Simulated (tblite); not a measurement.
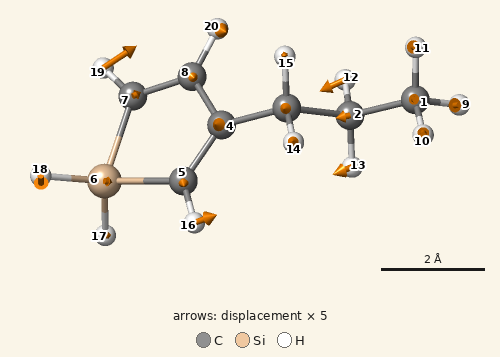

A relaxation of C$_{7}$H$_{12}$Si. The starting structure is drawn; orange arrows show the displacements, magnified 5 times. The two geometries are superimposed by the best rigid fit.

A ball-and-stick model, seen at a tilt.

Computed with GFN2-xTB geometry optimisation, gas phase in tblite. 

### Atoms of which element are displaced furthest, and by how much?

Hydrogen: up to 0.16 Å, against 0.07 Å for carbon.

### What happened in the run?

Over 61 geometry steps the energy falls by 0.110 eV. The atom that moves furthest after the best rigid fit is an H atom (0.16 Å). By element the largest moves are H 0.16 Å, C 0.07 Å, Si 0.04 Å. Near-neighbour distances that change, for instance: H–Si 1.487 → 1.464 Å, C–Si 1.870 → 1.887 Å, C–C 1.548 → 1.533 Å, C–C 1.509 → 1.523 Å. Bond angles that change, for instance: Si–C–H 121.3° → 128.1°, Si–C–H 122.0° → 128.3°, C–C–H 127.0° → 121.8°. The run took 1.6 s on 1 thread of AMD EPYC, on a shared host.
